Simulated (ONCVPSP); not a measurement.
**Pseudopotential generation for chlorine: ONCV, PBE**

Aim: build the potential from the settings below, then test how well it stands in for the atom: other configurations, scattering, ghost states and the plane-wave cutoff that it needs.

Method: ONCVPSP 4.0.1.1 (patched build), PBE, scalar-relativistic.

## Step 1: Settings

The settings as typed:

| Quantity | Value |
| --- | --- |
| element | chlorine (Cl, Z = 17) |
| type | optimised norm-conserving Vanderbilt (ONCV) |
| frozen core | [Ne] |
| valence charge | 7 |
| reference configuration | 3s2 3p5 |
| partial waves | 3s: rc 1.35 bohr, ncon 4, nbas 9, qcut 5.4 1/bohr, 1 projector; 3p: rc 1.10 bohr, ncon 4, nbas 8, qcut 6.9 1/bohr, 2 projectors, debl 0.3 Ha; d scattering state at 0.18 Ha: rc 1.30 bohr, ncon 3, nbas 6, qcut 7.4 1/bohr, 2 projectors, debl 2.1 Ha |
| local potential | polynomial inside 0.80 bohr (lpopt 5, dvloc0 3 Ha) |
| core correction | not asked for |

## Step 2: Generating the potential

Input file Cl.dat:

```
# ATOM AND REFERENCE CONFIGURATION
# atsym  z   nc   nv     iexc    psfile
  Cl 17.00    3    2        4      upf
#
#   n    l    f
    1    0    2.00
    2    0    2.00
    2    1    6.00
    3    0    2.00
    3    1    5.00
#
# PSEUDOPOTENTIAL AND OPTIMIZATION
# lmax
    2
#
#   l,   rc,      ep,       ncon, nbas, qcut
    0    1.35    0.00    4    9    5.40
    1    1.10    0.00    4    8    6.90
    2    1.30    0.18    3    6    7.40
#
# LOCAL POTENTIAL
# lloc, lpopt,  rc(5),   dvloc0
    4    5    0.80    3.00
#
# VANDERBILT-KLEINMAN-BYLANDER PROJECTORs
# l, nproj, debl
    0    1    3.40
    1    2    0.30
    2    2    2.10
#
# MODEL CORE CHARGE
# icmod, fcfact, rcfact
    0    0.00    0.00
#
# LOG DERIVATIVE ANALYSIS
# epsh1, epsh2, depsh
   -2.00    5.00    0.02
#
# OUTPUT GRID
# rlmax, drl
    6.00    0.01
#
# TEST CONFIGURATIONS
# ncnf
    4
# nvcnf
#   n    l    f
    2
    3    0    2.00
    3    1    4.00
#
    2
    3    0    2.00
    3    1    3.00
#
    2
    3    0    2.00
    3    1    2.00
#
    2
    3    0    1.00
    3    1    6.00
#
```

Run with:

```bash
$ oncvpsp.x < Cl.dat > Cl.out
```

The output, Cl.out (without the consistency checks and plot data):

```text
ONCVPSP  (Optimized Norm-Conservinng Vanderbilt PSeudopotential)
scalar-relativistic version 4.0.1.1, modified

#   n    l    f        energy (Ha)
    1    0    2.00    -1.0110868E+02
    2    0    2.00    -9.2864454E+00
    2    1    6.00    -7.0422518E+00
    3    0    2.00    -7.6041725E-01
    3    1    5.00    -3.1586689E-01

Reference configufation results
  iterations    23
  all-electron total energy (Ha)   -4.61433302D+02

Begin loop to  construct optimized pseudo wave functions
and semi-local pseudopoentials for all angular momenta

Calculating optimized projector #   1

 for l=   0

    Fraction of norm inside rc  0.422518
    Optimizing pswf for qcut=   5.41 a_B^-1,  ecut=  14.64 Ha
    Residual kinetic energy error=  1.11D-03 Ha

    Energy error per electron        Cutoff
         Ha          eV             Ha
         0.01000     0.27211       10.52
         0.00100     0.02721       14.93
         0.00010     0.00272       78.03
         0.00001     0.00027      128.90

WARNING wellstate: negative energy specified for n= 4 l=  1
WARNING scattering state with energy  0.25000000
WARNING will be used for the first projector

   Wellstate for l =  1  n =  4
     eigenvalue =   0.2500
     asymptotic potential =   0.7500
     half-point radius =  6.9509

Calculating optimized projector #   1

 for l=   1

    Fraction of norm inside rc  0.155936
    Optimizing pswf for qcut=   6.90 a_B^-1,  ecut=  23.78 Ha
    Residual kinetic energy error=  8.35D-04 Ha

    Energy error per electron        Cutoff
         Ha          eV             Ha
         0.01000     0.27211        5.30
         0.00100     0.02721       13.81
         0.00010     0.00272      152.69
         0.00001     0.00027      182.03

Calculating optimized projector #   2

 for l=   1

    Fraction of norm inside rc  0.036787
    Optimizing pswf for qcut=   6.90 a_B^-1,  ecut=  23.78 Ha
    Residual kinetic energy error=  7.60D-04 Ha

    Energy error per electron        Cutoff
         Ha          eV             Ha
         0.01000     0.27211        4.40
         0.00100     0.02721        8.00
         0.00010     0.00272       57.00
         0.00001     0.00027      138.76

   Wellstate for l =  2  n =  3
     eigenvalue =   0.1800
     asymptotic potential =   0.6800
     half-point radius =  8.1549

   Wellstate for l =  2  n =  4
     eigenvalue =   2.2800
     asymptotic potential =   2.7800
     half-point radius =  2.5346

Calculating optimized projector #   1

 for l=   2

    Fraction of norm inside rc  0.048312
    Optimizing pswf for qcut=   7.40 a_B^-1,  ecut=  27.40 Ha
    Residual kinetic energy error=  1.25D-04 Ha

    Energy error per electron        Cutoff
         Ha          eV             Ha
         0.01000     0.27211       12.68
         0.00100     0.02721       20.98
         0.00010     0.00272       28.62
         0.00001     0.00027       77.91

Calculating optimized projector #   2

 for l=   2

    Fraction of norm inside rc  0.251630
    Optimizing pswf for qcut=   7.40 a_B^-1,  ecut=  27.40 Ha
    Residual kinetic energy error=  5.40D-03 Ha

    Energy error per electron        Cutoff
         Ha          eV             Ha
         0.01000     0.27211       25.46
         0.00100     0.02721       34.54
         0.00010     0.00272       80.25
         0.00001     0.00027       97.82

Construct Vanderbilt / Kleinmman-Bylander projectors

B matrix Hermiticity error, ll=   1
   1   2    1.6778E-05

  Orthonormal projector coefficients -1.9306E+02  3.3299E+00

B matrix Hermiticity error, ll=   2
   1   2    5.2507E-05

  Orthonormal projector coefficients -5.3339E+00 -1.7148E+00

Pseudoatom total energy  -14.922557

Diagnostic tests using Vanderbilt-Kleinman-Bylander pseudopotentials
  1 or more projectors used as specified by nproj input data

   l    rcore       rmatch      e in        delta e   norm test  slope test

   0   1.3548664   1.3960031  -0.7604173  -0.0000085   0.9999990   1.0000364

   1   1.1055163   1.1390821  -0.3158669   0.0000111   1.0000487   1.0000339
   1   1.1055163   1.1390821   0.2500000   0.0000321   1.0001828   1.0001828

   2   1.3070993   1.3467857   0.1800000  -0.0001946   1.0000505   1.0000505
   2   1.3070993   1.3467857   2.2800000  -0.0000643   1.0001442   1.0001442

 Testing for bound ghosts
   n   l    E NL Schr. Eq   E Basis Diag.   E Cutoff

   1   0       -0.760426       -0.754635    142.12

       1                     -118.423767    245.43  WARNING - GHOST(-)
   2   1       -0.315856       -0.237948    245.43

 Testing for highly-localized positive-energy ghosts
       l    <radius>/rc     E Basis Diag.   E Cutoff

       1        0.463576       50.445302    245.43  WARNING - GHOST(+)

       1        0.579572       99.770196    245.43  WARNING - GHOST(+)

Test configuration 0

   n   l     f        eae           eps        diff
   1   0  2.0000 -101.10868280
   2   0  2.0000   -9.28644538
   2   1  6.0000   -7.04225176
   3   0  2.0000   -0.76041725   -0.76042574   -8.49D-06
   3   1  5.0000   -0.31586689   -0.31585583    1.11D-05

    Total energies and differences
      AE_ref= -4.61433302D+02  AE_tst= -4.61433302D+02  dif=  0.00D+00
      PS_ref= -1.49225571D+01  PS_tst= -1.49225571D+01  dif= -7.11D-15
      PSP excitation error=  7.11D-15

Test configuration 1

   n   l     f        eae           eps        diff
   1   0  2.0000 -101.58997250
   2   0  2.0000   -9.75782389
   2   1  6.0000   -7.51474620
   3   0  2.0000   -1.17943899   -1.17916893    2.70D-04
   3   1  4.0000   -0.71388463   -0.71363796    2.47D-04

    Total energies and differences
      AE_ref= -4.61433302D+02  AE_tst= -4.60923400D+02  dif=  5.10D-01
      PS_ref= -1.49225571D+01  PS_tst= -1.44127052D+01  dif=  5.10D-01
      PSP excitation error=  5.10D-05

Test configuration 2

   n   l     f        eae           eps        diff
   1   0  2.0000 -102.16287788
   2   0  2.0000  -10.31132582
   2   1  6.0000   -8.07035097
   3   0  2.0000   -1.65066312   -1.64957459    1.09D-03
   3   1  3.0000   -1.16439521   -1.16325954    1.14D-03

    Total energies and differences
      AE_ref= -4.61433302D+02  AE_tst= -4.59988241D+02  dif=  1.45D+00
      PS_ref= -1.49225571D+01  PS_tst= -1.34780891D+01  dif=  1.44D+00
      PSP excitation error=  5.94D-04

Test configuration 3

   n   l     f        eae           eps        diff
   1   0  2.0000 -102.81896836
   2   0  2.0000  -10.93703232
   2   1  6.0000   -8.69929363
   3   0  2.0000   -2.16371979   -2.16086359    2.86D-03
   3   1  2.0000   -1.65791535   -1.65460855    3.31D-03

    Total energies and differences
      AE_ref= -4.61433302D+02  AE_tst= -4.58580469D+02  dif=  2.85D+00
      PS_ref= -1.49225571D+01  PS_tst= -1.20722986D+01  dif=  2.85D+00
      PSP excitation error=  2.57D-03

Test configuration 4

   n   l     f        eae           eps        diff
   1   0  2.0000 -101.15939060
   2   0  2.0000   -9.33659213
   2   1  6.0000   -7.09176892
   3   0  1.0000   -0.78450552   -0.78450596   -4.40D-07
   3   1  6.0000   -0.33585091   -0.33580582    4.51D-05

    Total energies and differences
      AE_ref= -4.61433302D+02  AE_tst= -4.60986679D+02  dif=  4.47D-01
      PS_ref= -1.49225571D+01  PS_tst= -1.44758939D+01  dif=  4.47D-01
      PSP excitation error= -3.96D-05
```

Wall time 2.9 s (1 thread of Intel Xeon Platinum 8375C at 2.90GHz, shared host).

The projector energies used in the p channel were -0.316, 0.250 Ha; the program set a typed value aside.

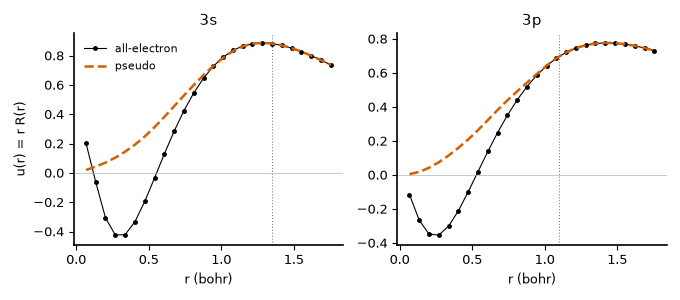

Bound waves of the atom and their pseudo partners (3s, 3p), with the matching radii dotted. The curves join 26 sampled radii.

## Step 3: Transferability, from the output's test configurations

Energies count from the reference configuration 3s2 3p5; the error is all-electron less pseudo.

| valence configuration | charge | ΔE all-electron (eV) | error AE − PS (meV) |
| --- | --- | --- | --- |
| 3s2 3p4 | +1 | 13.875 | +1.4 |
| 3s2 3p3 | +2 | 39.322 | +16 |
| 3s2 3p2 | +3 | 77.629 | +70 |
| 3s1 3p6 | 0 | 12.153 | -1.1 |

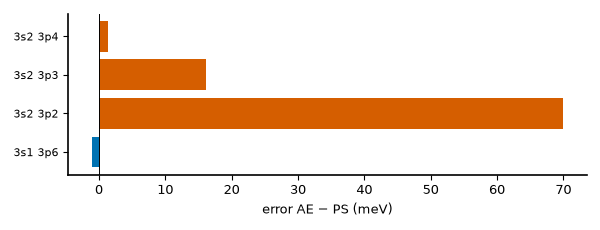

Error of the potential in each test configuration.

## Step 4: Scattering by logarithmic derivatives

Taken from the files of the generation run. The phase is arctan(r·R′/R) of the radial function R, unwrapped, with energies in Ha. A pole is an energy at which the radial function vanishes at the test radius. The pseudo phase is shifted by a multiple of π to meet the all-electron one at the reference energy. Levels narrower than the energy grid can be missing from the poles. The last column is the largest difference on the grid between −0.5 and +0.5 Ha.

| channel | radius (bohr) | reference (Ha) | poles AE | poles PS | window around the reference with phases within 0.05 rad (Ha) | largest difference near zero (rad) |
| --- | --- | --- | --- | --- | --- | --- |
| s | 1.37 | -0.76 | 2.68 | 1.56, 4.43 | below 1.2 | 0.014 |
| p | 1.12 | -0.32 | none | none | the whole range | 0.000 |
| d | 1.32 | 0.18 | 3.54 | 3.54 | the whole range | 0.000 |

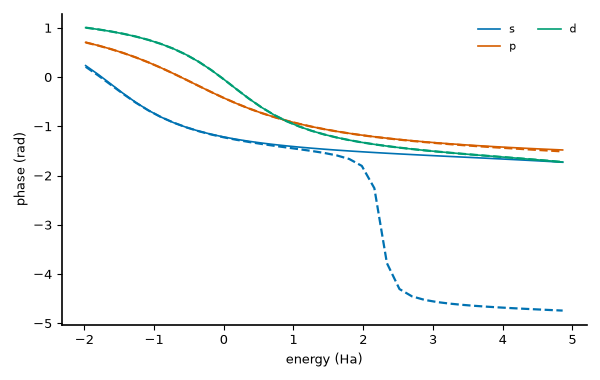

Phases by channel: all-electron solid, pseudo dashed.

## Step 5: Plane-wave cutoff and ghosts

Read off the output, the cutoffs (Ha) at which the residual kinetic energy of the hardest occupied pseudo-wave falls to 1 and 0.1 mHa per electron: 15 Ha and 153 Ha.

The program's own ghost test: GHOST(-) flagged for p at -3222.5 eV; GHOST(+) flagged for p at 1372.7 eV, p at 2714.9 eV.

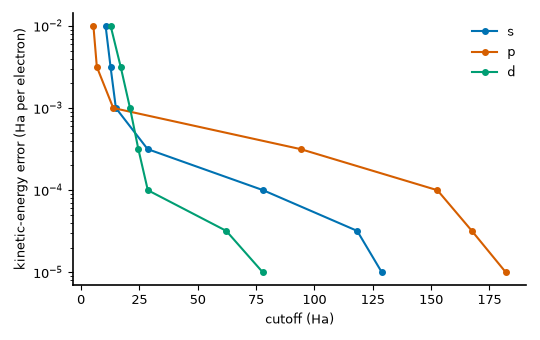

Convergence profile of the first projector's wave in each channel.

## Step 6: What came out

```
                                                quantity                       value
  cutoffs for 1 and 0.1 mHa per electron, occupied waves            15 Ha and 153 Ha
                                            bound ghosts            p at -3222.47 eV
                                          GHOST(+) flags  p at 1373 eV, p at 2715 eV
                            largest test error (AE − PS)        +70 meV, for 3s2 3p2
largest phase difference near zero energy, channels read                   0.014 rad
                 projector energies reset by the program         p: -0.316, 0.250 Ha
```

In words: It has a bound ghost (p), a state that the atom doesn't have, and that rules the file out. By total energies transferability is fair: the largest error is 70 meV on 77.6 eV, for 3s2 3p2. That test lies far up in energy; among those under 40 eV, nearer to bonding, the largest error is 16 meV. By its cutoff, 15 Ha for the looser tolerance, it is soft on the atom. The tighter tolerance needs 153 Ha, and converged work needs a cutoff nearer that. That counts occupied waves only; other projectors can need more. Near zero energy the phases of the channels with partial waves agree within 0.014 rad. The pseudo curves have a pole with no partner nearby in the atom's: s at 1.56 Ha. At positive energy that is a spurious or a displaced resonance. The program also flags highly localised states, GHOST(+) (p).
